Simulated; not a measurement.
## C: single-point calculation

The run: single-point calculation of C (R-3m, 1 atom in the cell). Method and program: DFT, r2SCAN, all-electron datasets made for the crystal, no spin polarisation.

Figures and captions count atoms from 1; the log counts them from 0 in places.

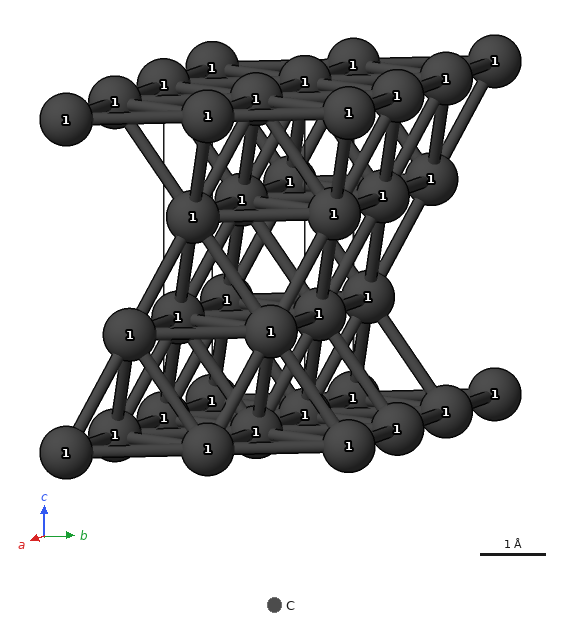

*The structure as given in the input (ball-and-stick view of the cell 3 times as large as that of the calculation, set on its symmetry axes, repeated 3 × 2 × 1, seen slightly off an axis; atoms are numbered from 1 in the order of the input).*

Near neighbours in the crystal (not all of them lie inside the picture): C has 12 C at 2.15 to 2.21 Å.

Input file:
```yaml
crystal:
  lattice:
    - [-0.0462917743, 1.5199132555, 1.5199132555]
    - [1.5199132555, -0.0462917743, 1.5199132555]
    - [1.5199132555, 1.5199132555, -0.0462917743]
  atoms:
    - { symbol: C, position: [0.0, 0.0, 0.0] }
kpoints:
  mp_grid: { grid: [16, 16, 16], shift: [0.5, 0.5, 0.5] }
scf:
  occupations: { method: fermi_dirac, width: 0.03 }
hamiltonian:
  xc: r2scan
  pseudopotentials: { kind: all_electron, datasets: crystal }
output:
  forces: true
  stress: true
  eigenvalues: true
  efg: { contact_densities: true }
```

Run on 1 thread of Arm Neoverse V1, 24 GiB of memory available, shared host.

Launch command:
```bash
dft run input.yaml --threads 1 --pin off --max-ram 2048MiB --backend cpu --events-out ev --progress --plain --runs-dir out
```

Log:
```
hamiltonian.pseudopotentials.datasets: crystal makes datasets for this crystal and solves the spheres of its atoms anew in each pass: cutoff 320.0 eV, the density's 2240.0 eV; recipe 25944544fa90.33.16, for an error of 0.50 meV an atom under PBE, 0.5 meV for the cell; an energy difference from a run of another recipe may be off by several times the error for the cell, under r2SCAN by more, where some 0.1 meV an atom stays at smaller errors; C in spheres of 1.074 Å, 4 of its electrons in bands
Engine: dft, aarch64-unknown-linux-gnu
Pseudopotentials: kind: all_electron
Pseudopotential: C, paw, valence charge 4, recommended cutoff 320 eV (normal), crystal/all_electron/r2scan/scalar/gaussian/C, Koelling and Harmon's equation, gaussian nucleus
Functional definition: r2SCAN
  parameter k0 = 0.174
  parameter k1 = 0.065
  parameter a1 = 4.9479
  exchange = r2scan_x(k0 = k0, k1 = k1, a1 = a1)
  correlation = r2scan_c
Crystal: 1 atoms, lattice volume = 7.343 Å³
Basis set: ecut = 320 eV, 101 PW (Γ), exchange–correlation on 54×54×54 points (27 copies of the dense FFT grid, shifted against one another)
Bands: 6, of which v1, the nominal top of the filled ones, is band 2 counted from 1 (1 counted from 0)
Symmetry: 12 space group operations
Space group: R-3m (ITA 166), of the structure as read, at distance tolerance 1.9e-5 Å
k-points: 408 of 4096
Non-local potential: C, projectors of the file, l = 0: 1, l = 1: 2
PAW form: soft (Blöchl's): semilocal exchange-correlation on the pseudo side does not see the compensation charge
PAW one-centre angular grid: C, 302 points (default); XC on its mesh's 1993 points in the sphere
Initial density: superposition of atomic densities (neutral atoms: chi_scale 0, normalization atom)
Initial wavefunctions: pseudopotential atomic-orbital guess
Functional: x = r2scan, c = r2scan; τ floored in thin density (d = 2e-4 eV/Å³)
iter 1 solved again at ethr=2.21e-4 eV; its pass at ethr=1.00e-1 eV (dr2=8.83e-3 eV) is discarded
SCF iter   1: F=—  HF=-1032.755434 eV  |F-HF|=—  |Δ(HF+E_count)|=         —  Δρ=1.84e-2  dr2=1.32e-2  dr2_τ=4.49e-3  ethr=2.21e-4  ⟨swp⟩=3.3  Hψ=16146  notcnv=0
preconditioner: auto → none  [metal: Δε(μ)=0.018 eV  Ē_g=21.710 eV  σ=0.030 eV  W_gap=0.15  n_scr=0 (ndim 8)  ℏωp=27.4 eV  f_vac=0.000  D(μ)=0.26/eV (n_scr^D=0)]
SCF iter   2: F=—  HF=-1032.783478 eV  |F-HF|=—  |Δ(HF+E_count)|=   2.80e-2  Δρ=8.06e-3  dr2=2.36e-3  dr2_τ=1.42e-5  ethr=2.21e-4  ⟨swp⟩=2.9  Hψ=5700  notcnv=0  defer=2
iter 3 solved again at ethr=5.94e-7 eV; its pass at ethr=5.89e-5 eV (dr2=2.38e-5 eV) is discarded
SCF iter   3: F=—  HF=-1032.790417 eV  |F-HF|=—  |Δ(HF+E_count)|=   6.94e-3  Δρ=8.83e-4  dr2=2.50e-5  dr2_τ=5.86e-6  ethr=5.94e-7  ⟨swp⟩=2.0  Hψ=12782  notcnv=0
SCF iter   4: F=—  HF=-1032.790393 eV  |F-HF|=—  |Δ(HF+E_count)|=   2.41e-5  Δρ=2.26e-4  dr2=1.22e-6  dr2_τ=9.23e-8  ethr=5.94e-7  ⟨swp⟩=2.8  Hψ=3958  notcnv=0
SCF iter   5: F=—  HF=-1032.790394 eV  |F-HF|=—  |Δ(HF+E_count)|=   1.42e-6  Δρ=2.26e-5  dr2=1.84e-8  dr2_τ=2.01e-9  ethr=3.06e-8  ⟨swp⟩=3.0  Hψ=4089  notcnv=0
SCF iter   6: F=-1032.790394 eV  HF=-1032.790394 eV  |F-HF|=1.48e-10  |Δ(HF+E_count)|=   2.58e-8  Δρ=1.13e-6  dr2=2.69e-11  dr2_τ=1.29e-11  ethr=4.61e-10  ⟨swp⟩=2.0  Hψ=3276  notcnv=0
4 of the run's printed levels, from 39.85 eV on, may lie off, as they stand: their residual norms reach 3.2 eV (residual_norms_ev in the JSON report holds each one's)
SCF 1 converged in 6 iterations: F = -1032.790395 eV  dr2 = 2.69e-11
  Residual-converged pass: ⟨swp⟩=2.6  Hψ=3585  notcnv=0  max |occ|·‖R‖ = 3.7e-6 eV (tolerance 3.7e-6 eV)  dr2=2.60e-11  dr2_τ=1.31e-11  dr2_onsite=4.06e-11  max |Δocc| = 1.6e-9
  greatest PAW one-centre occupation: 0.783 electrons in one spin orbital (limit 2), on the C atom at site 0 (counted from 0), in its partial waves of l = 0
```

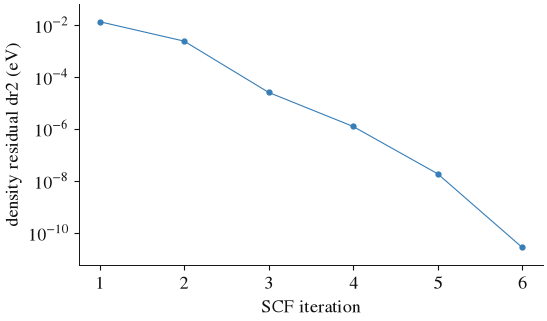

*Convergence of the self-consistent field: density residual dr2 against the SCF iteration.*

The residual falls at every step.

```
SCF converged after 6 iterations
Free energy (F): -1032.790395 eV
Harris-Foulkes:  -1032.790395 eV  (|F-HF|=1.48e-10)
Internal energy: -1032.789492 eV  (E = F + TS)
E sigma→0 (E₀):  -1032.789943 eV
Entropy (-TS):   -0.000904 eV (-0.904 meV/atom)
Past the cutoff: the bands carry plane waves up to 2.50 times it, of which those up to 1.5 times it add -0.000316 eV an atom, each by itself; the spheres take 0.000075 eV an atom off the energy for waves past 2.50 times it
Past the cutoffs: a stress includes 0.0026 GPa for waves and charges beyond them, in addition to the slope of what the spheres take
In the spheres:  the bands' charges fall short by 5.7e-7 e at most (sound up to 1e-3)
Fermi energy:    10.632903 eV
--- Per-component energies (eV) ---
  E_band       = 11.955639
  E_kinetic    = 64.797366
  E_local      = 5.416340  (includes V_loc(G=0)·N_el)
  E_nonlocal   = -6.725976
  E_hartree    = 6.355959
  E_xc         = -39.458982
  E_vxc        = -56.984171  (∫ρ·V_xc dr)
  E_paw        = -991.828736  (= ΣΔE_a)
  E_vpaw       = -110.473256  (= ΣTr[D̂ρ^β])
  E_vtau       = 3.424217  (kinetic-family band-sum trace: ∫τ·v_τ [+ j·A + Jᵃ·Aᵃ] dr)
  E_ewald      = -171.134701
  E_smearing   = -0.000904  (= −TS)
  E_closure    = 99.789239  (closes the sum)
  Σ components = -1032.790395   (vs F -1032.790395, Δ=2.27e-13)
  The terms above E_closure are by the made datasets' own strengths, without shells solved beside the bands.
--- Forces (eV/Å), atoms counted from 1 ---
  atom   1  C     -0.00000000     0.00000000    -0.00000000
  max |Σ_I F_I| component: 1.41e-33 eV/Å
--- Stress (GPa, compression-positive) ---
        0.424267      -2.408474      -2.408474
       -2.408474       0.424267      -2.408474
       -2.408474      -2.408474       0.424267
  P = ⅓ Tr σ = 0.4243 GPa (4.243 kbar)
--- PAW observables at the nuclei: V_zz in 10²¹ V/m², potentials from the cell's mean, atoms counted from 1 ---
  atom   1  C  V_zz =    -0.023092   η = 0.0000   by run symmetry: allowed
            electrostatic potential = -414.852651 V   contact ρ = 877.128311 e/Å³
--- Band table (eV; the first three rows and the last of 408) ---
  k-point 0: bands = ["-9.2270", "18.8430", "18.8430", "19.6927", "40.8910"]
  k-point 1: bands = ["-9.0083", "18.1739", "18.8583", "19.4334", "39.9595"]
  k-point 2: bands = ["-8.4691", "16.5201", "18.7291", "19.0787", "38.1509"]
  k-point 407: bands = ["1.2197", "2.2266", "16.1677", "16.5662", "35.2848"]
```

Summary:

- outcome: converged
- space group (tolerance 0.01 Å): R-3m (166)
- electrons in bands (core shells apart): 4
- free energy: −1032.7904 eV
- Fermi energy: 10.633 eV
- pressure: 0.42 GPa
- largest force (length of the vector): under 0.001 eV/Å
- wall time: 10 s
- peak memory: 0.35 GiB

Remarks:

Settings chosen away from the usual ones: kpoints.mp_grid.shift = [0.5, 0.5, 0.5], hamiltonian.xc = "r2scan". Warnings of the run: some printed levels are not accurate.
